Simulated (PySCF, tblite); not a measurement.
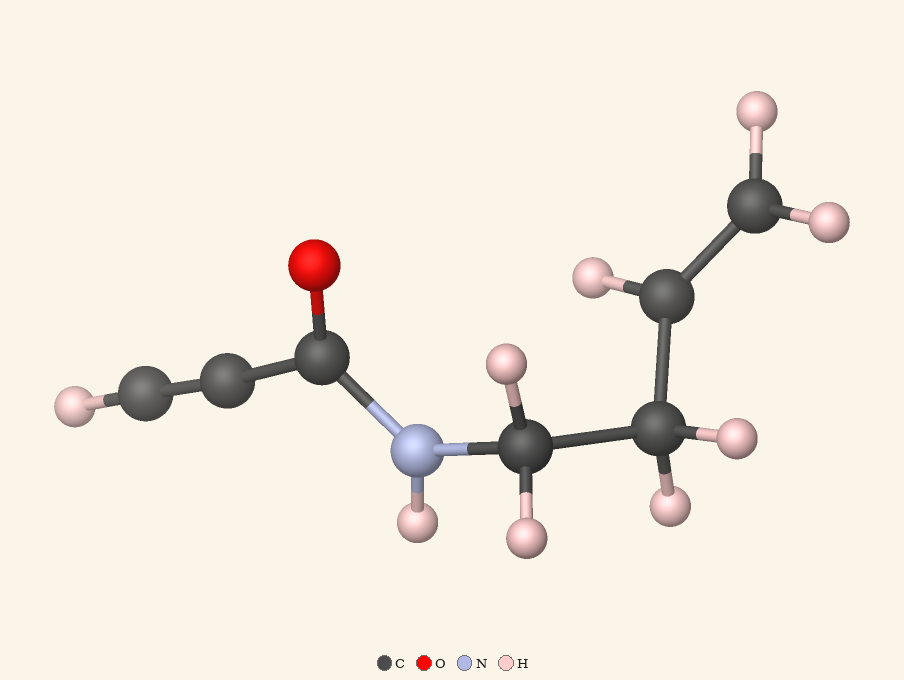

Ball-and-stick drawing of a structure. Every bond is drawn as one stick, whatever its order.

The geometry was computed by an optimisation with GFN2-xTB. A GFN2-xTB frequency run at this geometry shows a minimum.

Describe the molecule.

Formula C₇H₉NO. SMILES: `C#CC(=O)NCCC=C`. It has no ring. Among its groups: amide, alkene, alkyne. The point group is C1. Coordination: 2 C linear; 3 C trigonal planar; 1 N trigonal planar; 2 C tetrahedral.

The parts below concern this one geometry. Atoms keep their numbers from picture to picture.

**Electronic properties**

A GFN2-xTB frequency run at this geometry shows a minimum. Method: PBE0/pcSseg-1, gas phase (PySCF 2.14.0).

Predict the main results.

- dipole moment: 3.90 D
- HOMO energy (Kohn–Sham orbital): −7.37 eV
- LUMO energy (Kohn–Sham orbital): −0.86 eV
- HOMO–LUMO gap: 6.51 eV

**NMR shielding**

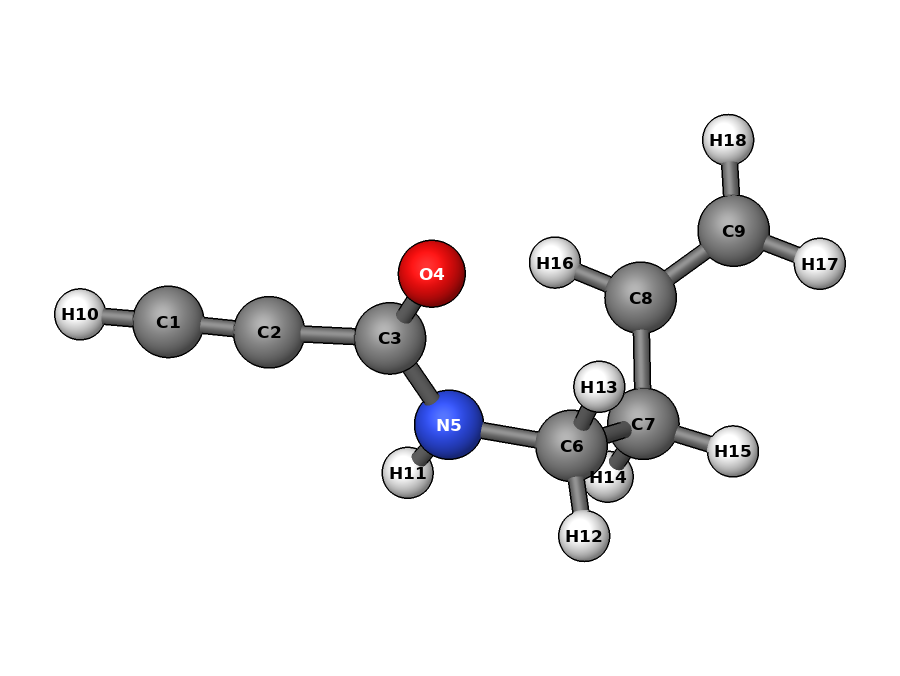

A GFN2-xTB frequency run at this geometry shows a minimum. Method: GIAO PBE0/pcSseg-1 NMR shielding, non-relativistic, gas phase (PySCF 2.14.0). Principal shieldings σ11 ≤ σ22 ≤ σ33, span Ω = σ33 − σ11, skew κ = 3(σiso − σ22)/Ω.

Give the shielding tensors of the N atoms.

| atom | σ11 | σ22 | σ33 | σiso | Ω | κ |
| --- | --- | --- | --- | --- | --- | --- |
| N5 | 18.7 | 138.1 | 206.1 | 121.0 | 187.4 | −0.27 |

Shieldings and span in ppm.

**Charges**

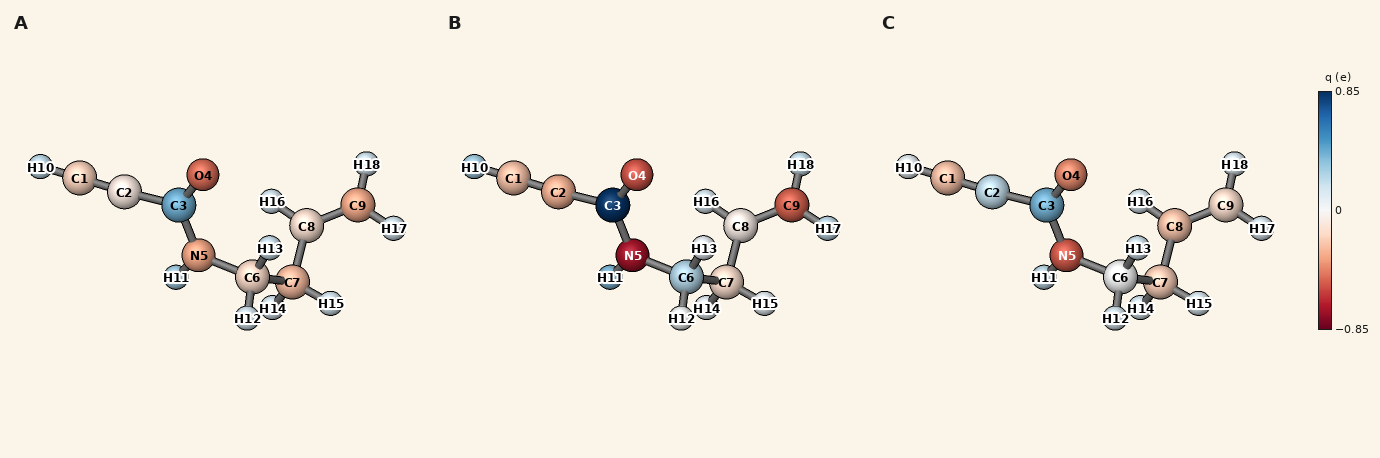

Atomic charges of one calculation by 3 schemes, on one colour scale. A GFN2-xTB frequency run at this geometry shows a minimum. Computed with PBE0/pcSseg-1 (PySCF 2.14.0).

**The schemes are ESP-fitted, IAO, Mulliken. Which panel shows which?**

A IAO, B ESP-fitted, C Mulliken.

List the charges (e), one line for each set of equivalent atoms.

| atom | IAO | ESP-fitted | Mulliken |
| --- | --- | --- | --- |
| C1 | −0.19 | −0.24 | −0.25 |
| C2 | −0.08 | −0.29 | 0.21 |
| C3 | 0.42 | 0.84 | 0.40 |
| O4 | −0.47 | −0.54 | −0.40 |
| N5 | −0.33 | −0.71 | −0.52 |
| C6 | −0.16 | 0.25 | 0.00 |
| C7 | −0.26 | −0.14 | −0.20 |
| C8 | −0.13 | −0.05 | −0.24 |
| C9 | −0.32 | −0.50 | −0.14 |
| H10 | 0.21 | 0.28 | 0.06 |
| H11 | 0.28 | 0.37 | 0.20 |
| H12 | 0.14 | 0.01 | 0.13 |
| H13 | 0.18 | 0.05 | 0.15 |
| H14 | 0.14 | 0.07 | 0.13 |
| H15 | 0.14 | 0.07 | 0.12 |
| H16 | 0.14 | 0.12 | 0.11 |
| H17 | 0.14 | 0.20 | 0.11 |
| H18 | 0.15 | 0.19 | 0.12 |

Mulliken values depend strongly on the basis set and can even reverse the polarity of a bond.

Cost: one of the runs behind this, the PBE0/pcSseg-1 NMR shielding run (18 atoms in its input), took 34 s on one thread (processor not recorded).
